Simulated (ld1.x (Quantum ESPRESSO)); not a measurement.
## Pseudopotential generation, with input and output: Ba

Barium (Ba, Z = 56), core [Kr] 4d10, reference valence 5s2 5p6 5d0 6s1 6p1, valence charge 10. Level asked for: TM potential, PBE, scalar-relativistic, made with ld1.x (Quantum ESPRESSO) 7.5.

The input:
```
 &input
   title='Ba', zed=56., rel=1, dft='PBE', iswitch=3,
   config='[Xe] 5d0 6s1 6p1',
   nld=3, rlderiv=3.75, eminld=-5.0, emaxld=5.0, deld=0.02
 /
 &inputp
   pseudotype=2, tm=.true., lloc=-1, rcloc=1.95,
   nlcc=.true., new_core_ps=.true., rcore=1.90,
   file_pseudopw='Ba.UPF', file_wfcaegen='ae.wfc', file_wfcncgen='nc.wfc', file_beta='beta', file_chi='chi'
 /
3
5S  1  0   2.00   0.00  2.60  2.60  0.0
5P  2  1   6.00   0.00  2.55  2.55  0.0
5D  3  2   0.00   0.00  3.45  3.45  0.0
 &test
   configts(1)='5s2 5p6 5d0 6s1 6p1'
 /
```

Run as:
```bash
ld1.x < Ba.in > Ba.out
```

Log:
```
     Program LD1 v.7.5
     --------------------------- All-electron run ----------------------------

     Ba
     scalar relativistic calculation

     atomic number is 56.00
     dft =PBE   lsd =0 sic =0 latt =0  beta=0.20 tr2=1.0E-14
     Exchange-correlation= PBE
                           (   1   4   3   4   0   0   0)
     mesh =1251 r(mesh) =  99.44933 a.u. xmin = -7.00 dx = 0.01250
     1 Ry =  13.60569312 eV, c = 137.03599908

     n l     nl                  e(Ry)          e(Ha)          e(eV)
     1 0     1S 1( 2.00)     -2738.6717     -1369.3358    -37261.5266
     2 0     2S 1( 2.00)      -432.9463      -216.4731     -5890.5341
     2 1     2P 1( 6.00)      -388.2234      -194.1117     -5282.0479
     3 0     3S 1( 2.00)       -91.4573       -45.7286     -1244.3393
     3 1     3P 1( 6.00)       -77.1216       -38.5608     -1049.2930
     4 0     4S 1( 2.00)       -18.0127        -9.0063      -245.0746
     4 1     4P 1( 6.00)       -13.3892        -6.6946      -182.1699
     3 2     3D 1(10.00)       -56.3075       -28.1538      -766.1031
     5 0     5S 1( 2.00)        -2.5596        -1.2798       -34.8251
     5 1     5P 1( 6.00)        -1.4595        -0.7297       -19.8570
     4 2     4D 1(10.00)        -6.6775        -3.3387       -90.8514
     5 2     5D 1( 0.00)        -0.2082        -0.1041        -2.8322
     6 0     6S 1( 1.00)        -0.2799        -0.1400        -3.8088
     6 1     6P 1( 1.00)        -0.1277        -0.0639        -1.7379

     final scf error:  3.0E-15 reached in  22 iterations

     Etot =  -16270.987348 Ry,   -8135.493674 Ha, -221378.060664 eV

     Ekin =   17177.382470 Ry,    8588.691235 Ha,  233710.194541 eV
     Encl =  -39366.528041 Ry,  -19683.264020 Ha, -535608.899840 eV
     Eh   =    6313.023927 Ry,    3156.511964 Ha,   85893.066229 eV
     Exc  =    -394.865704 Ry,    -197.432852 Ha,   -5372.421595 eV

     normalization and overlap integrals

     s(1S/1S) =  1.000000  <r> =   0.0256  <r2> =    0.0009  r(max) =   0.0164
     s(2S/2S) =  1.000000  <r> =   0.1097  <r2> =    0.0142  r(max) =   0.0930
     s(2P/2P) =  1.000000  <r> =   0.0962  <r2> =    0.0113  r(max) =   0.0742
     s(3S/3S) =  1.000000  <r> =   0.2919  <r2> =    0.0974  r(max) =   0.2657
     s(3P/3P) =  1.000000  <r> =   0.2899  <r2> =    0.0975  r(max) =   0.2591
     s(4S/4S) =  1.000000  <r> =   0.6739  <r2> =    0.5123  r(max) =   0.6217
     s(4P/4P) =  1.000000  <r> =   0.7155  <r2> =    0.5822  r(max) =   0.6535
     s(3D/3D) =  1.000000  <r> =   0.2666  <r2> =    0.0839  r(max) =   0.2148
     s(5S/5S) =  1.000000  <r> =   1.6373  <r2> =    3.0125  r(max) =   1.4728
     s(5P/5P) =  1.000000  <r> =   1.9135  <r2> =    4.1526  r(max) =   1.6689
     s(4D/4D) =  1.000000  <r> =   0.8003  <r2> =    0.7442  r(max) =   0.6957
     s(5D/5D) =  1.000000  <r> =   3.3806  <r2> =   13.8912  r(max) =   2.4282
     s(6S/6S) =  1.000000  <r> =   4.7137  <r2> =   25.0880  r(max) =   4.1048
     s(6P/6P) =  1.000000  <r> =   6.2199  <r2> =   43.8166  r(max) =   5.3369

     ------------------------ End of All-electron run ------------------------

     --------------------- Generating NC pseudopotential ---------------------

      Generating local potential from pseudized AE potential:
      Matching radius rcloc =   1.9500

      Local pseudo, rcloc= 1.963 Estimated cut-off energy=     6.41 Ry

      Computing core charge for nlcc:

       r > 1.91 : true rho core
      Core charge pseudized with two Bessel functions
      Integrated core pseudo-charge :   5.03

      Wfc   5S  rcut= 2.585  Using Troullier-Martins method

      Wfc   5P  rcut= 2.521  Using Troullier-Martins method

      Wfc   5D  rcut= 3.489  Using Troullier-Martins method

     ------------------- End of pseudopotential generation -------------------

     --------------------------- All-electron run ----------------------------

     Ba
     scalar relativistic calculation

     atomic number is 56.00
     dft =PBE   lsd =0 sic =0 latt =0  beta=0.20 tr2=1.0E-14
     Exchange-correlation= PBE
                           (   1   4   3   4   0   0   0)
     mesh =1251 r(mesh) =  99.44933 a.u. xmin = -7.00 dx = 0.01250
     1 Ry =  13.60569312 eV, c = 137.03599908

     n l     nl                  e(Ry)          e(Ha)          e(eV)
     1 0     1S 1( 2.00)     -2738.6717     -1369.3358    -37261.5266
     2 0     2S 1( 2.00)      -432.9463      -216.4731     -5890.5341
     2 1     2P 1( 6.00)      -388.2234      -194.1117     -5282.0479
     3 0     3S 1( 2.00)       -91.4573       -45.7286     -1244.3393
     3 1     3P 1( 6.00)       -77.1216       -38.5608     -1049.2930
     4 0     4S 1( 2.00)       -18.0127        -9.0063      -245.0746
     4 1     4P 1( 6.00)       -13.3892        -6.6946      -182.1699
     3 2     3D 1(10.00)       -56.3075       -28.1538      -766.1031
     5 0     5S 1( 2.00)        -2.5596        -1.2798       -34.8251
     5 1     5P 1( 6.00)        -1.4595        -0.7297       -19.8570
     4 2     4D 1(10.00)        -6.6775        -3.3387       -90.8514
     5 2     5D 1( 0.00)        -0.2082        -0.1041        -2.8322
     6 0     6S 1( 1.00)        -0.2799        -0.1400        -3.8088
     6 1     6P 1( 1.00)        -0.1277        -0.0639        -1.7379

     final scf error:  3.0E-15 reached in  22 iterations

     Etot =  -16270.987348 Ry,   -8135.493674 Ha, -221378.060664 eV

     Ekin =   17177.382470 Ry,    8588.691235 Ha,  233710.194541 eV
     Encl =  -39366.528041 Ry,  -19683.264020 Ha, -535608.899840 eV
     Eh   =    6313.023927 Ry,    3156.511964 Ha,   85893.066229 eV
     Exc  =    -394.865704 Ry,    -197.432852 Ha,   -5372.421595 eV

     normalization and overlap integrals

     s(1S/1S) =  1.000000  <r> =   0.0256  <r2> =    0.0009  r(max) =   0.0164
     s(2S/2S) =  1.000000  <r> =   0.1097  <r2> =    0.0142  r(max) =   0.0930
     s(2P/2P) =  1.000000  <r> =   0.0962  <r2> =    0.0113  r(max) =   0.0742
     s(3S/3S) =  1.000000  <r> =   0.2919  <r2> =    0.0974  r(max) =   0.2657
     s(3P/3P) =  1.000000  <r> =   0.2899  <r2> =    0.0975  r(max) =   0.2591
     s(4S/4S) =  1.000000  <r> =   0.6739  <r2> =    0.5123  r(max) =   0.6217
     s(4P/4P) =  1.000000  <r> =   0.7155  <r2> =    0.5822  r(max) =   0.6535
     s(3D/3D) =  1.000000  <r> =   0.2666  <r2> =    0.0839  r(max) =   0.2148
     s(5S/5S) =  1.000000  <r> =   1.6373  <r2> =    3.0125  r(max) =   1.4728
     s(5P/5P) =  1.000000  <r> =   1.9135  <r2> =    4.1526  r(max) =   1.6689
     s(4D/4D) =  1.000000  <r> =   0.8003  <r2> =    0.7442  r(max) =   0.6957
     s(5D/5D) =  1.000000  <r> =   3.3806  <r2> =   13.8912  r(max) =   2.4282
     s(6S/6S) =  1.000000  <r> =   4.7137  <r2> =   25.0880  r(max) =   4.1048
     s(6P/6P) =  1.000000  <r> =   6.2199  <r2> =   43.8166  r(max) =   5.3369

     ------------------------ End of All-electron run ------------------------

     Computing logarithmic derivative in   3.73750

       Warning: n=1, l=0 expected 0 nodes, found 1
       Setting wfc to zero for this iteration
       (This warning will only be printed once per wavefunction)

       Warning: n=2, l=1 expected 0 nodes, found 1
       Setting wfc to zero for this iteration
       (This warning will only be printed once per wavefunction)

       Warning: n=2, l=0 expected 1 nodes, found 2
       Setting wfc to zero for this iteration
       (This warning will only be printed once per wavefunction)

       Warning: n=3, l=1 expected 1 nodes, found 0
       Setting wfc to zero for this iteration
       (This warning will only be printed once per wavefunction)

 %%%%%%%%%%%%%%%%%%%%%%%%%%%%%%%%%%%%%%%%%%%%%%%%%%%%%%%%%%%%%%%%%%%%%%%%%%%%%%
     Error in routine run_pseudo (1):
     Errors in PS-KS equation
 %%%%%%%%%%%%%%%%%%%%%%%%%%%%%%%%%%%%%%%%%%%%%%%%%%%%%%%%%%%%%%%%%%%%%%%%%%%%%%

     stopping ...
```

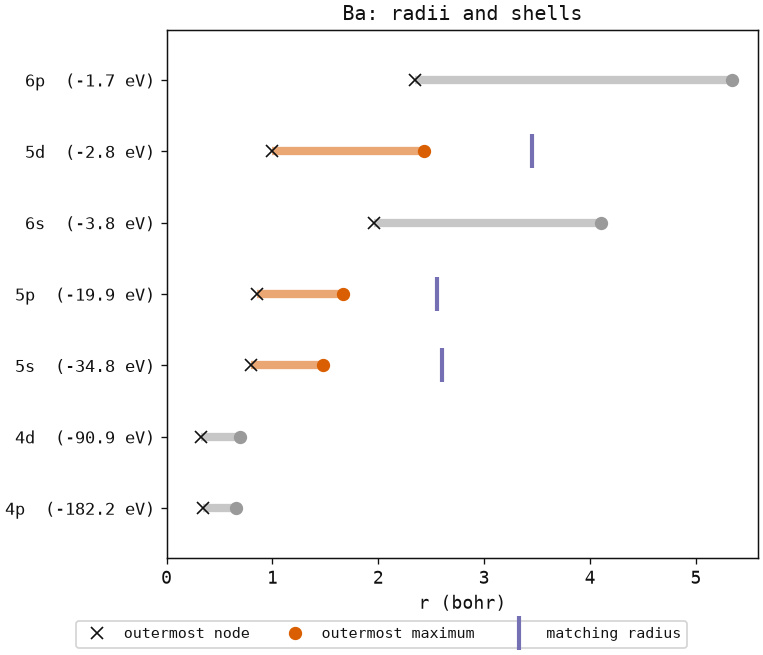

*Outer shells of the all-electron reference atom: each bar runs from the outermost node (or the nucleus) to the outermost maximum of u(r); the tick is the radius chosen for the pseudo-wave. Shells without a tick have no pseudo-wave of their own. Levels, nodes and maxima are from ld1.x, scalar-relativistic.*

- Radii against the shells: 5s: 2.60 bohr, outside the maximum; 5p: 2.55 bohr, outside the maximum; 5d: 3.45 bohr, outside the maximum.

What the run reported:

```tsv
quantity	value
outcome	ended with an error
hardware	1 CPU thread, shared host
wall time	1.5 s
```

What went wrong:

The generator stopped with the message “run_pseudo: Errors in PS-KS equation”. In words: the pseudo-atom solver did not find the valence states with the expected number of nodes, which is the usual sign of a ghost state.
